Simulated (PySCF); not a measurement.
**Run report: C$_{5}$H$_{10}$BNO, excited-state calculation**

C$_{5}$H$_{10}$BNO, computed with TDDFT CAM-B3LYP/def2-SVPD, vertical, gas phase, core orbitals frozen in the response (PySCF 2.14.0).

The geometry comes from this level: GFN2-xTB. It belongs to a series of runs on one base structure; here: H on B replaced by iPr.

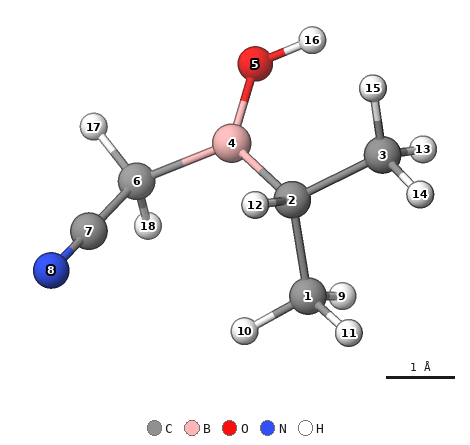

The structure (ball-and-stick view, seen at a tilt; atoms are numbered from 1 in the order of the input).

Input file:
```
{"job": {"kind": "uv", "xc": "CAM-B3LYP", "basis": "def2-SVPD", "nstates": 8, "ntriplets": 3}, "charge": 0, "multiplicity": 1}
C     -2.311081    -1.512752    -0.374906
C     -2.275603     0.020233    -0.466990
C     -3.057546     0.626687     0.705656
B     -0.775149     0.579570    -0.580871
O     -0.267157     1.510774     0.223039
C      0.233930     0.010935    -1.699057
C     -0.408763    -0.318335    -2.937132
N     -0.931249    -0.571786    -3.923500
H     -1.770811    -1.857590     0.504989
H     -1.860338    -1.958345    -1.257559
H     -3.337754    -1.866207    -0.303430
H     -2.803137     0.290220    -1.390756
H     -2.589009     0.369984     1.655742
H     -4.075228     0.242633     0.723455
H     -3.113306     1.711363     0.618871
H     -0.835189     1.851412     0.916838
H      1.028563     0.732118    -1.902680
H      0.708895    -0.898306    -1.318692
```

The first line tells a small driver script what to run in PySCF; the rest is the geometry in Å.

Machine: 1 CPU thread, shared host.

Launch command:
```bash
OMP_NUM_THREADS=1 python <driver script> task.json out
```

Log:
```
coarse grid: 14864 points
cycle   1  E = -350.8099497925  dE =  1.040e+00  |g| = 7.616e-01  |ddm| = 6.654e+00
cycle   2  E = -350.6915042220  dE =  1.184e-01  |g| = 1.123e+00  |ddm| = 2.072e+00
cycle   3  E = -350.9367318940  dE = -2.452e-01  |g| = 1.343e-01  |ddm| = 1.228e+00
cycle   4  E = -350.9399133640  dE = -3.181e-03  |g| = 6.943e-02  |ddm| = 2.176e-01
cycle   5  E = -350.9408595227  dE = -9.462e-04  |g| = 1.808e-02  |ddm| = 9.646e-02
cycle   6  E = -350.9409280796  dE = -6.856e-05  |g| = 3.386e-03  |ddm| = 2.570e-02
cycle   7  E = -350.9409310175  dE = -2.938e-06  |g| = 8.879e-04  |ddm| = 7.897e-03
final grid: 143168 points
cycle   8  E = -351.0123555266  dE = -5.486e-05  |g| = 4.346e-03  |ddm| = 1.196e-01
cycle   9  E = -351.0123565798  dE = -1.053e-06  |g| = 3.976e-03  |ddm| = 1.744e-02
cycle  10  E = -351.0123604489  dE = -3.869e-06  |g| = 6.642e-04  |ddm| = 6.124e-03
cycle  11  E = -351.0123605081  dE = -5.925e-08  |g| = 4.346e-04  |ddm| = 1.128e-03
cycle  12  E = -351.0123605463  dE = -3.819e-08  |g| = 6.659e-05  |ddm| = 6.130e-04
cycle  13  E = -351.0123605473  dE = -1.011e-09  |g| = 1.889e-05  |ddm| = 1.199e-04
cycle  14  E = -351.0123605474  dE = -7.765e-11  |g| = 7.375e-06  |ddm| = 3.393e-05
```

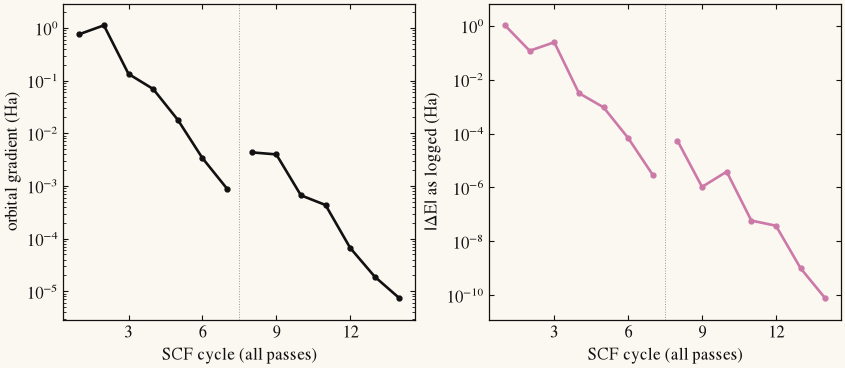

Convergence of the self-consistent field: orbital gradient and size of the energy change against the SCF cycle. The dotted line marks the change from a coarse to the final integration grid. The first 7 cycles use a coarse grid, the final grid takes over at cycle 8, and the field converges after 14 cycles in all.

```
converged SCF energy = -351.0123605474

Static polarisability (au): isotropic 78.543, principal 67.547 78.519 89.562

Singlet excitations
state   eV       nm        f      main configurations
  1   6.5993    187.9   0.00290   H->L+1 0.85
  2   7.4005    167.5   0.00182   H->L 0.84
  3   7.7365    160.3   0.00139   H->L+5 0.23, H-2->L+5 0.12, H-1->L+5 0.09
  4   8.0386    154.2   0.00883   H-2->L+1 0.22, H-1->L+5 0.20, H->L+2 0.14
  5   8.0997    153.1   0.00281   H-1->L+1 0.31, H-1->L+8 0.11, H-2->L+1 0.09
  6   8.3340    148.8   0.01230   H->L+2 0.39, H-2->L+1 0.19, H-2->L 0.17
  7   8.4136    147.4   0.00775   H-2->L+1 0.16, H->L+2 0.16, H-3->L+1 0.14
  8   8.6415    143.5   0.01224   H-3->L+1 0.31, H-3->L 0.12, H-1->L 0.11

Triplet excitations (Tamm-Dancoff, eV): 6.1200 6.5448 7.0252
```

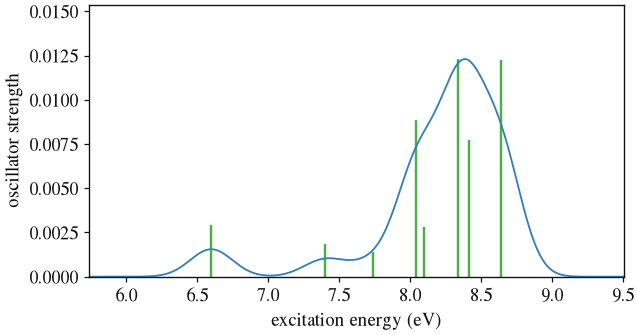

Computed excitations as sticks (degenerate states added up, dark ones marked on the axis), with a Gaussian envelope of 0.35 eV full width at half maximum, scaled to the tallest. Of the 8 states the lowest lies at 6.60 eV (f = 0.003); the strongest line is at 8.33 eV, or 149 nm (f = 0.012).

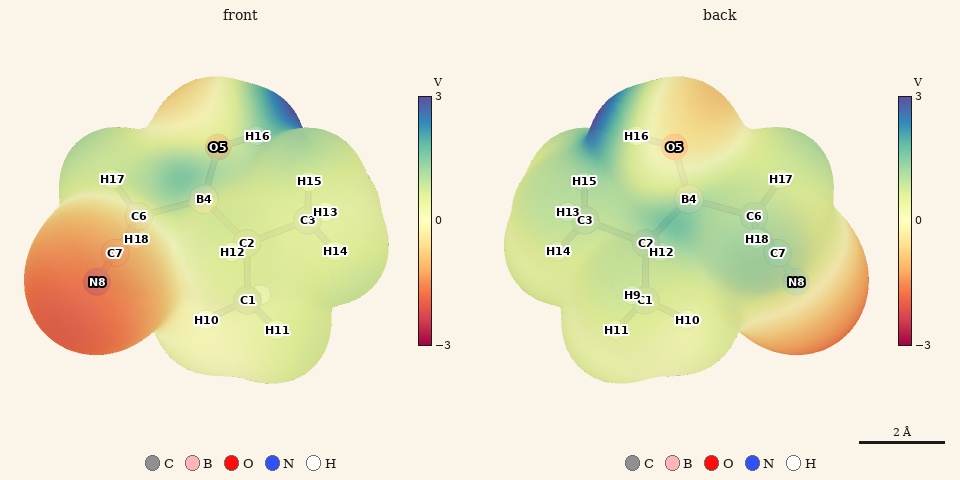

The electrostatic potential painted on the density surface at 0.002 e/bohr³, seen at a tilt and from behind; red is negative and blue positive. Its dipole moment is 4.63 D.

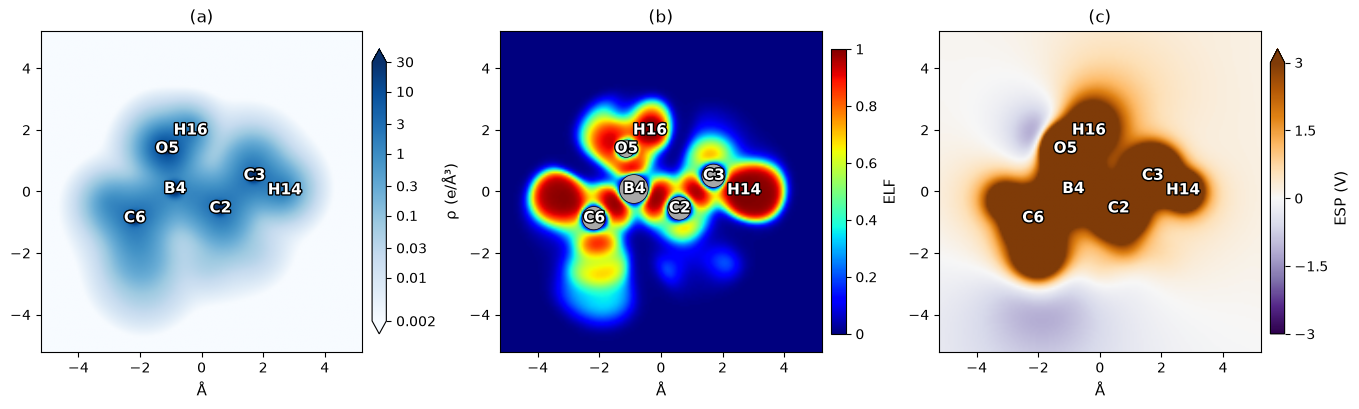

(a) total electron density; (b) ELF; (c) electrostatic potential on the plane of atoms C2, B4 and O5. Grey discs, where drawn, cover atomic cores. B–O (1.33 Å): ρ is about 2.3 e/Å³ halfway; the ELF peaks at about 0.90 between the atoms, which marks a polar covalent bond. O–H (0.96 Å): ρ is about 3.8 e/Å³ halfway, with its minimum of 2.4 e/Å³ about 0.8 Å from O; the ELF climbs to about 1 towards the hydrogen, as it does in any bond to H (a covalent bond by its length).

Summary:

- outcome: converged
- total energy: −351.012361 hartree
- HOMO: −9.71 eV
- LUMO: 0.44 eV
- dipole moment: 4.63 D
- mean polarisability: 78.54 a.u.
- lowest singlet excitation: 6.60 eV
- wall time: 77 s
- peak memory: 1.1 GiB

Hardware used: one thread of Arm Neoverse V2. The machine was shared with other jobs.
